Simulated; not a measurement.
**A two-dimensional sheet of SiGe of the honeycomb type: a line through an energy map**

One line of a two-coordinate grid on a two-dimensional sheet of SiGe of the honeycomb type (2 atoms in the cell): lattice constant a of the sheet (both vectors scaled alike) is varied, at buckling: height of Si1 above Ge2 = 0.714 Å.

Program: an electronic-structure code. Level of theory: DFT LDA, scalar-relativistic, plane waves, PAW. These are calculated values, not measurements.

29 further runs of the same task are left out: 29 set aside as unsound or not needed.

## 1. The system as given

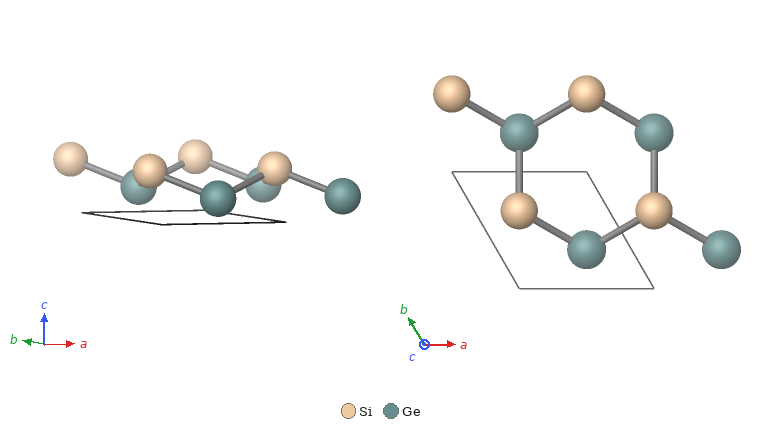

The starting structure, seen from the side (left, normal up) and from above (right) (silicon light orange, germanium teal; 2×2 surface cells, with atoms on the cell's edges repeated; the outline under the slab is one cell, and the vacuum is left out).

Coordinates:

```
Si Ge
1.0
     3.68100    0.00000    0.00000
    -1.84050    3.18784    0.00000
     0.00000    0.00000   28.00000
Si Ge
1 1
Direct
  0.33333 0.66667 0.51275
  0.66667 0.33333 0.48725
```

This is the geometry of the first run shown, built on a cell relaxed beforehand with the same method.

## 2. Plan of the line

Atoms count from 1 in the order of the input.

The lattice constant and the buckling of a sheet are varied, nothing relaxed.

First coordinate, lattice constant a of the sheet (both vectors scaled alike): 8 values from 3.681 to 4.030 Å. Second coordinate, buckling: height of Si1 above Ge2: 8 values from 0.000 to 1.000 Å.

Nothing else is relaxed. Points are written as (first, second).

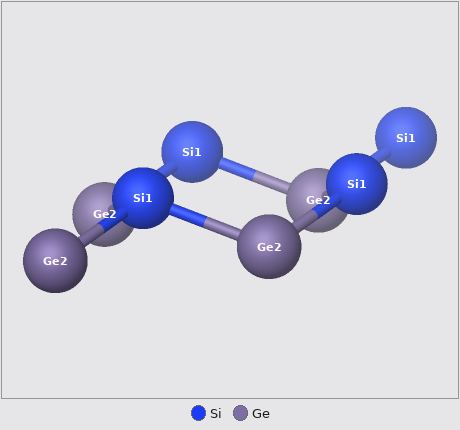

The geometry at (3.681 Å, 0.714 Å).

## 3. Point (3.681 Å, 0.714 Å)

The sheet is isolated along c: the input cuts the Coulomb interaction between periodic copies.

File input.yaml:

```yaml
crystal:
  lattice:
    - [3.681, 0.0, 0.0]
    - [-1.8405, 3.1878395113, 0.0]
    - [0.0, 0.0, 28.0]
  atoms:
    - { symbol: Si, position: [0.3333333333, 0.6666666667, 0.51275] }
    - { symbol: Ge, position: [0.6666666667, 0.3333333333, 0.48725] }
  periodic: [true, true, false]
basis:
  ecutwfc: 420
kpoints:
  mp_grid: { grid: [12, 12, 1] }
hamiltonian:
  xc: lda
  pseudopotentials: { kind: paw, paw: { folder: soft_1 } }
scf:
  occupations: { method: gaussian, width: 0.1 }
output:
  forces: true
  stress: true
  eigenvalues: true
```

Started as:

```sh
dft run input.yaml --threads 1 --pin off --max-ram 3072MiB --backend cpu --events-out ev --progress --plain --runs-dir out
```

The log of the run:

```text
Warning: <dir> the record states the generating functional pbe (its physics header spells it `PBE`), which answers neither for hamiltonian.xc's functional nor for the lda family's — results may be inconsistent (PPs are generated against a specific XC)
Warning: <dir> the record states the generating functional pbe (its physics header spells it `PBE`), which answers neither for hamiltonian.xc's functional nor for the lda family's — results may be inconsistent (PPs are generated against a specific XC)
Warning: RAYON_NUM_THREADS=1 ignored (pool sized by the plan → 1); use --threads N
Engine: dft, aarch64-unknown-linux-gnu
Pseudopotentials: kind: paw
Pseudopotential: Si, paw, valence charge 4, recommended cutoff 420 eV (normal), <dir>
Pseudopotential: Ge, paw, valence charge 14, recommended cutoff 420 eV (normal), <dir>
Functional definition: SPW92
  exchange = slater_x
  correlation = pw_c
Crystal: 2 atoms, lattice volume = 328.564 Å³
Basis set: ecut = 420 eV, 6405 PW (Γ)
Bands: 13, of which v1, the nominal top of the filled ones, is band 9 counted from 1 (8 counted from 0)
Symmetry: 6 space group operations
Space group: P3m1 (ITA 156), of the structure as read, at distance tolerance 6.9e-5 Å
k-points: 19 of 144 (time reversal used)
Non-local potential: Si, projectors of the file, l = 0: 2, l = 1: 2, l = 2: 1
Non-local potential: Ge, projectors of the file, l = 0: 2, l = 1: 2, l = 2: 3, l = 3: 1
PAW form: soft (Blöchl's): semilocal exchange-correlation on the pseudo side does not see the compensation charge
PAW frozen core: Si, regenerated for the run's functional, and the local potential with it (the file was generated under x = pbe(κ = 0.804, μ = 0.2195149727645171), c = pbe(β = 0.06672455060314922))
PAW frozen core: Ge, regenerated for the run's functional, and the local potential with it (the file was generated under x = pbe(κ = 0.804, μ = 0.2195149727645171), c = pbe(β = 0.06672455060314922))
PAW one-centre angular grid: Si, 110 points (default); XC on 64 Gauss nodes
PAW one-centre angular grid: Ge, 590 points (default); XC on 64 Gauss nodes
Initial density: superposition of atomic densities (neutral atoms: chi_scale 0, normalization atom)
Initial wavefunctions: pseudopotential atomic-orbital guess
Functional: x = slater, c = lda
SCF iter   1: F=—  HF=-4823.292643 eV  |F-HF|=—  |Δ(HF+E_count)|=         —  Δρ=1.59e-2  dr2=1.24e0  ethr=3.10e-3  ⟨swp⟩=12.1  Hψ=2467  notcnv=0
preconditioner: auto → LDOS  [insulator: Δε(μ)=0.119 eV  Ē_g=9.470 eV  σ=0.100 eV  W_gap=0.60  n_scr=14 (ndim 8)  ℏωp=5.8 eV  f_vac=0.792  D(μ)=0.22/eV (n_scr^D=2)  ε∞_Penn≈1.4  β→1.0]
SCF iter   2: F=—  HF=-4822.944478 eV  |F-HF|=—  |Δ(HF+E_count)|=   3.48e-1  Δρ=7.41e-3  dr2=3.99e-1  ethr=3.10e-3  ⟨swp⟩=5.2  Hψ=843  notcnv=0
SCF iter   3: F=—  HF=-4822.801036 eV  |F-HF|=—  |Δ(HF+E_count)|=   1.43e-1  Δρ=1.63e-3  dr2=4.81e-2  ethr=2.22e-3  ⟨swp⟩=4.6  Hψ=716  notcnv=0
SCF iter   4: F=—  HF=-4822.794522 eV  |F-HF|=—  |Δ(HF+E_count)|=   6.51e-3  Δρ=8.60e-4  dr2=1.21e-2  ethr=2.67e-4  ⟨swp⟩=3.2  Hψ=533  notcnv=0
SCF iter   5: F=—  HF=-4822.792711 eV  |F-HF|=—  |Δ(HF+E_count)|=   1.81e-3  Δρ=2.32e-4  dr2=7.18e-4  ethr=6.72e-5  ⟨swp⟩=2.1  Hψ=337  notcnv=0
SCF iter   6: F=—  HF=-4822.792572 eV  |F-HF|=—  |Δ(HF+E_count)|=   1.39e-4  Δρ=6.77e-5  dr2=3.21e-5  ethr=3.99e-6  ⟨swp⟩=3.0  Hψ=498  notcnv=0
SCF iter   7: F=—  HF=-4822.792583 eV  |F-HF|=—  |Δ(HF+E_count)|=   1.16e-5  Δρ=1.12e-5  dr2=9.09e-7  ethr=1.79e-7  ⟨swp⟩=2.1  Hψ=465  notcnv=0
SCF iter   8: F=—  HF=-4822.792584 eV  |F-HF|=—  |Δ(HF+E_count)|=   2.71e-7  Δρ=4.61e-6  dr2=1.04e-7  ethr=5.56e-10  ⟨swp⟩=14.5  Hψ=2101  notcnv=0
SCF iter   9: F=-4822.792584 eV  HF=-4822.792584 eV  |F-HF|=2.54e-9  |Δ(HF+E_count)|=   5.53e-9  Δρ=1.06e-6  dr2=7.49e-9  ethr=5.56e-10  ⟨swp⟩=6.6  Hψ=1066  notcnv=0
SCF 1 converged in 9 iterations: F = -4822.792584 eV  dr2 = 7.49e-9
SCF converged after 9 iterations
Free energy (F): -4822.792584 eV
Harris-Foulkes:  -4822.792584 eV  (|F-HF|=2.54e-9)
Internal energy: -4822.790634 eV  (E = F + TS)
E sigma→0 (E₀):  -4822.791609 eV
Entropy (-TS):   -0.001949 eV (-0.975 meV/atom)
Fermi energy:    -4.626592 eV
--- Per-component energies (eV) ---
  E_band       = -364.510079
  E_kinetic    = 135.014261
  E_local      = -18118.979930  (includes V_loc(G=0)·N_el)
  E_nonlocal   = 245.014079
  E_hartree    = 8891.566720
  E_xc         = -127.613926
  E_vxc        = -113.753112  (∫ρ·V_xc dr)
  E_paw        = -2418.103228  (= ΣΔE_a)
  E_vpaw       = -294.932796  (= ΣTr[D̂ρ^β])
  E_aug_tail   = 0.000048  (compensation charges beyond the density's cutoff)
  E_ewald      = 6568.318685
  E_core_change = 1.992657  (= ΣΔE_core)
  E_smearing   = -0.001949  (= −TS)
  E_closure    = 0.000000  (closes the sum)
  Σ components = -4822.792584   (vs F -4822.792584, Δ=0.00e0)
--- Forces (eV/Å), atoms counted from 1 ---
  atom   1  Si     0.00000000     0.00000000    -0.06013354
  atom   2  Ge     0.00000000    -0.00000000     0.06003322
  max |Σ_I F_I| component: 1.00e-4 eV/Å
--- 2D stress c σ (N/m, compression-positive) ---
        4.746633      -0.000000       0.000000
       -0.000000       4.746633       0.000000
        0.000000       0.000000       0.000000
  P = ½ c Tr σ = 4.7466 N/m
--- Band table (eV; the first three rows and the last of 19) ---
  k-point 0: bands = ["-28.8491", "-28.8243", "-28.8243", "-28.7730", "-28.7730", "-16.4505", "-8.3992", "-4.6765", "-4.6765", "-2.7620", "-1.4359", "-0.3877", "-0.3877"]
  k-point 1: bands = ["-28.8484", "-28.8249", "-28.8242", "-28.7731", "-28.7719", "-16.3581", "-8.3293", "-5.4691", "-4.8831", "-2.6846", "-1.0413 (-1.0413°)", "-0.2526", "-0.1945"]
  k-point 2: bands = ["-28.8463", "-28.8263", "-28.8239", "-28.7735", "-28.7691", "-16.0828", "-8.1999", "-6.8229", "-5.3403", "-2.5183", "-1.4511 (-1.4511°)", "0.0989", "0.4295"]
  k-point 18: bands = ["-28.8354", "-28.8312", "-28.8257", "-28.7678", "-28.7631", "-13.1443", "-12.1080", "-8.9782", "-4.6847", "-4.6170", "-0.6926", "2.3574", "2.3785"]
  ° read free of the cell's end (the report's vacuum.weakly_bound_levels)
```

Run time: 10 s. Hardware: 1 thread of Arm Neoverse V2, shared host; peak memory 0.4 GiB.

From the log: work function 4.61 eV (top face), 4.64 eV (bottom face); gap on the mesh 0.06 eV, too small against the smearing to count.

## 4. Changed: mp_grid.shift [0.5, 0.5, 0.0], ecutwfc left out

input.yaml: that of step 3 with these lines changed.

```diff
@@ -9,6 +9,4 @@
   periodic: [true, true, false]
-basis:
-  ecutwfc: 420
 kpoints:
-  mp_grid: { grid: [12, 12, 1] }
+  mp_grid: { grid: [12, 12, 1], shift: [0.5, 0.5, 0.0] }
 hamiltonian:
@@ -20,3 +18,3 @@
   forces: true
+  eigenvalues: true
   stress: true
-  eigenvalues: true
```

Started as:

```sh
dft run input.yaml --threads 1 --pin off --max-ram 3072MiB --backend cpu --events-out ev --progress --plain --runs-dir out
```

The log of the run, cut to the lines that bear on the results:

```text
Warning: <dir> the record states the generating functional pbe (its physics header spells it `PBE`), which answers neither for hamiltonian.xc's functional nor for the lda family's — results may be inconsistent (PPs are generated against a specific XC)
[...]
Warning: crystal.symmetry: narrowed to the stabiliser of the k-point mesh — unitary ops 6 → 2; excluded 4 operations that carry a point of the 12×12×1 mesh (shift [0.5, 0.5, 0]) off the mesh (the run samples exactly the mesh kpoints.mp_grid names, as under crystal.symmetry.detect: false, [...]
Warning: RAYON_NUM_THREADS=1 ignored (pool sized by the plan → 1); use --threads N
[...]
[... 4 set-up lines as earlier in the session ...]
[...]
Crystal: 2 atoms, lattice volume = 328.564 Å³
Basis set: ecut = 420 eV, 6405 PW (Γ)
Bands: 13, of which v1, the nominal top of the filled ones, is band 9 counted from 1 (8 counted from 0)
Symmetry: 2 space group operations
k-points: 42 of 144 (time reversal used)
[...]
SCF iter   1: F=—  HF=-4823.294894 eV  |F-HF|=—  |Δ(HF+E_count)|=         —  Δρ=1.59e-2  dr2=1.24e0  ethr=3.10e-3  ⟨swp⟩=12.2  Hψ=5583  notcnv=0
[...]
SCF iter   9: F=-4822.794565 eV  HF=-4822.794565 eV  |F-HF|=5.82e-8  |Δ(HF+E_count)|=   9.09e-8  Δρ=1.97e-6  dr2=6.62e-8  ethr=5.56e-10  ⟨swp⟩=12.8  Hψ=4134  notcnv=0
[...]
SCF converged after 9 iterations
Free energy (F): -4822.794565 eV
[...]
E sigma→0 (E₀):  -4822.794524 eV
Entropy (-TS):   -0.000081 eV (-0.040 meV/atom)
Fermi energy:    -4.544986 eV
[...]
--- Forces (eV/Å), atoms counted from 1 ---
  atom   1  Si    -0.00230982     0.00133358    -0.08477441
  atom   2  Ge     0.00231406    -0.00133603     0.08489725
[...]
--- 2D stress c σ (N/m, compression-positive) ---
        4.779609      -0.009129       0.000000
       -0.009129       4.769068       0.000000
        0.000000       0.000000       0.000000
  P = ½ c Tr σ = 4.7743 N/m
--- Band table (eV; the first three rows and the last of 42) ---
  k-point 0: bands = ["-28.8385", "-28.8137", "-28.8131", "-28.7606", "-28.7598", "-16.3690", "-8.3398", "-5.2802", "-4.8320", "-2.6979", "-0.9942 (-0.9942°)", "-0.4603", "-0.2234"]
[...]
  ° read free of the cell's end (the report's vacuum.weakly_bound_levels)
```

Wall time 22 s (1 thread of Arm Neoverse V2, shared host); peak memory 0.48 GiB.

```
    run     ending  energy change  gap (eV)  force (eV/Å)  cycles  time
 step 3  converged              0      0.06          0.06       9  10 s
variant  converged  -1.0 meV/atom      0.36          0.08       9  22 s
```

Changing the k-point mesh moves the energy by -1.0 meV/atom, and the gap on the mesh goes from 0.06 to 0.36 eV and the largest force goes from 0.06 to 0.08 eV/Å. The energy is not variational in the mesh, so the sign tells nothing. A gap read on a mesh depends on which points the mesh holds, and a coarse mesh shifts the density too. Cost: 22 s against 10 s.

## 5. Grid point (3.731 Å, 0.714 Å)

input.yaml: that of step 3 with these lines changed.

```diff
@@ -2,4 +2,4 @@
   lattice:
-    - [3.681, 0.0, 0.0]
-    - [-1.8405, 3.1878395113, 0.0]
+    - [3.731, 0.0, 0.0]
+    - [-1.8655, 3.2311407815, 0.0]
     - [0.0, 0.0, 28.0]
```

Started as:

```sh
dft run input.yaml --threads 1 --pin off --max-ram 3072MiB --backend cpu --events-out ev --progress --plain --runs-dir out
```

The log of the run, cut to the lines that bear on the results:

```text
Warning: <dir> the record states the generating functional pbe (its physics header spells it `PBE`), which answers neither for hamiltonian.xc's functional nor for the lda family's — results may be inconsistent (PPs are generated against a specific XC)
[...]
Warning: RAYON_NUM_THREADS=1 ignored (pool sized by the plan → 1); use --threads N
[...]
[... 4 set-up lines as earlier in the session ...]
[...]
Crystal: 2 atoms, lattice volume = 337.551 Å³
Basis set: ecut = 420 eV, 6597 PW (Γ)
Bands: 13, of which v1, the nominal top of the filled ones, is band 9 counted from 1 (8 counted from 0)
[... 1 set-up line as earlier in the session ...]
Space group: P3m1 (ITA 156), of the structure as read, at distance tolerance 7.0e-5 Å
k-points: 19 of 144 (time reversal used)
[...]
SCF iter   1: F=—  HF=-4823.317899 eV  |F-HF|=—  |Δ(HF+E_count)|=         —  Δρ=1.51e-2  dr2=1.12e0  ethr=3.10e-3  ⟨swp⟩=11.6  Hψ=2415  notcnv=0
[...]
SCF iter   9: F=-4822.870471 eV  HF=-4822.870471 eV  |F-HF|=4.52e-9  |Δ(HF+E_count)|=   2.03e-8  Δρ=1.03e-6  dr2=9.10e-9  ethr=5.56e-10  ⟨swp⟩=6.2  Hψ=932  notcnv=0
[...]
SCF converged after 9 iterations
Free energy (F): -4822.870471 eV
[...]
E sigma→0 (E₀):  -4822.869658 eV
Entropy (-TS):   -0.001626 eV (-0.813 meV/atom)
Fermi energy:    -4.672744 eV
[...]
--- Forces (eV/Å), atoms counted from 1 ---
  atom   1  Si     0.00000000    -0.00000000    -0.25907907
  atom   2  Ge     0.00000000     0.00000000     0.25898764
[...]
--- 2D stress c σ (N/m, compression-positive) ---
        3.067975      -0.000000       0.000000
       -0.000000       3.067975       0.000000
        0.000000       0.000000       0.000000
  P = ½ c Tr σ = 3.0680 N/m
--- Band table (eV; the first three rows and the last of 19) ---
  k-point 0: bands = ["-28.8966", "-28.8701", "-28.8701", "-28.8185", "-28.8185", "-16.2950", "-8.3293", "-4.7902", "-4.7902", "-2.7399", "-1.8382", "-0.5286", "-0.5286"]
[...]
  ° read free of the cell's end (the report's vacuum.weakly_bound_levels)
```

It took 10 s on 1 thread of Arm Neoverse V2, shared host; peak memory 0.41 GiB.

This gives work function 4.67 eV; gap on the mesh 0.06 eV, too small against the smearing to count.

## 6. Point (3.781 Å, 0.714 Å)

input.yaml: that of step 5 with these lines changed.

```diff
@@ -2,4 +2,4 @@
   lattice:
-    - [3.731, 0.0, 0.0]
-    - [-1.8655, 3.2311407815, 0.0]
+    - [3.781, 0.0, 0.0]
+    - [-1.8905, 3.2744420517, 0.0]
     - [0.0, 0.0, 28.0]
```

Started as:

```sh
dft run input.yaml --threads 1 --pin off --max-ram 3072MiB --backend cpu --events-out ev --progress --plain --runs-dir out
```

The log of the run, cut to the lines that bear on the results:

```text
Warning: <dir> the record states the generating functional pbe (its physics header spells it `PBE`), which answers neither for hamiltonian.xc's functional nor for the lda family's — results may be inconsistent (PPs are generated against a specific XC)
[...]
Warning: RAYON_NUM_THREADS=1 ignored (pool sized by the plan → 1); use --threads N
[...]
[... 4 set-up lines as earlier in the session ...]
[...]
Crystal: 2 atoms, lattice volume = 346.659 Å³
Basis set: ecut = 420 eV, 6801 PW (Γ)
Bands: 13, of which v1, the nominal top of the filled ones, is band 9 counted from 1 (8 counted from 0)
[... 2 set-up lines as earlier in the session ...]
k-points: 19 of 144 (time reversal used)
[...]
SCF iter   1: F=—  HF=-4823.318265 eV  |F-HF|=—  |Δ(HF+E_count)|=         —  Δρ=1.44e-2  dr2=1.02e0  ethr=3.10e-3  ⟨swp⟩=11.4  Hψ=2388  notcnv=0
[...]
SCF iter   8: F=-4822.917397 eV  HF=-4822.917397 eV  |F-HF|=2.71e-8  |Δ(HF+E_count)|=   3.90e-8  Δρ=3.77e-6  dr2=5.22e-8  ethr=5.56e-10  ⟨swp⟩=9.6  Hψ=1930  notcnv=0
[...]
SCF converged after 8 iterations
Free energy (F): -4822.917397 eV
[...]
E sigma→0 (E₀):  -4822.916659 eV
Entropy (-TS):   -0.001475 eV (-0.737 meV/atom)
Fermi energy:    -4.703779 eV
[...]
--- Forces (eV/Å), atoms counted from 1 ---
  atom   1  Si     0.00000000     0.00000000    -0.40917906
  atom   2  Ge    -0.00000000    -0.00000000     0.40912837
[...]
--- 2D stress c σ (N/m, compression-positive) ---
        1.591249      -0.000000       0.000000
        0.000000       1.591249       0.000000
        0.000000       0.000000       0.000000
  P = ½ c Tr σ = 1.5912 N/m
--- Band table (eV; the first three rows and the last of 19) ---
  k-point 0: bands = ["-28.9496", "-28.9222", "-28.9222", "-28.8705", "-28.8705", "-16.1494", "-8.2685", "-4.8992", "-4.8992", "-2.7326", "-2.2145", "-0.6671", "-0.6671"]
[...]
  ° read free of the cell's end (the report's vacuum.weakly_bound_levels)
```

Run time: 9.9 s. Hardware: 1 thread of Arm Neoverse V2, shared host; peak memory 0.42 GiB.

This gives work function 4.70 eV; gap on the mesh 0.05 eV, too small against the smearing to count.

## 7. Point (3.831 Å, 0.714 Å)

input.yaml: that of step 6 with these lines changed.

```diff
@@ -2,4 +2,4 @@
   lattice:
-    - [3.781, 0.0, 0.0]
-    - [-1.8905, 3.2744420517, 0.0]
+    - [3.831, 0.0, 0.0]
+    - [-1.9155, 3.3177433219, 0.0]
     - [0.0, 0.0, 28.0]
```

Started as:

```sh
dft run input.yaml --threads 1 --pin off --max-ram 3072MiB --backend cpu --events-out ev --progress --plain --runs-dir out
```

The log of the run, cut to the lines that bear on the results:

```text
Warning: <dir> the record states the generating functional pbe (its physics header spells it `PBE`), which answers neither for hamiltonian.xc's functional nor for the lda family's — results may be inconsistent (PPs are generated against a specific XC)
[...]
Warning: RAYON_NUM_THREADS=1 ignored (pool sized by the plan → 1); use --threads N
[...]
[... 4 set-up lines as earlier in the session ...]
[...]
Crystal: 2 atoms, lattice volume = 355.888 Å³
Basis set: ecut = 420 eV, 6945 PW (Γ)
Bands: 13, of which v1, the nominal top of the filled ones, is band 9 counted from 1 (8 counted from 0)
[... 1 set-up line as earlier in the session ...]
Space group: P3m1 (ITA 156), of the structure as read, at distance tolerance 7.1e-5 Å
k-points: 19 of 144 (time reversal used)
[...]
SCF iter   1: F=—  HF=-4823.294726 eV  |F-HF|=—  |Δ(HF+E_count)|=         —  Δρ=1.37e-2  dr2=9.25e-1  ethr=3.10e-3  ⟨swp⟩=10.9  Hψ=2315  notcnv=0
[...]
SCF iter   8: F=-4822.936575 eV  HF=-4822.936575 eV  |F-HF|=8.70e-9  |Δ(HF+E_count)|=   2.29e-8  Δρ=2.17e-6  dr2=3.05e-8  ethr=5.56e-10  ⟨swp⟩=9.0  Hψ=1895  notcnv=0
[...]
SCF converged after 8 iterations
Free energy (F): -4822.936575 eV
[...]
E sigma→0 (E₀):  -4822.935835 eV
Entropy (-TS):   -0.001480 eV (-0.740 meV/atom)
Fermi energy:    -4.728396 eV
[...]
--- Forces (eV/Å), atoms counted from 1 ---
  atom   1  Si    -0.00000000    -0.00000000    -0.52541191
  atom   2  Ge     0.00000000    -0.00000000     0.52542578
[...]
--- 2D stress c σ (N/m, compression-positive) ---
        0.308062       0.000000       0.000000
        0.000000       0.308062       0.000000
        0.000000       0.000000       0.000000
  P = ½ c Tr σ = 0.3081 N/m
--- Band table (eV; the first three rows and the last of 19) ---
  k-point 0: bands = ["-29.0030", "-28.9752", "-28.9752", "-28.9232", "-28.9232", "-16.0092", "-8.2148", "-4.9994", "-4.9994", "-2.7872", "-2.5116", "-0.7993", "-0.7993"]
[...]
```

Wall time 9.7 s (1 thread of Arm Neoverse V2, shared host); peak memory 0.42 GiB.

This gives work function 4.73 eV; gap on the mesh 0.05 eV, too small against the smearing to count.

(Part 1 of 2 ends here.)
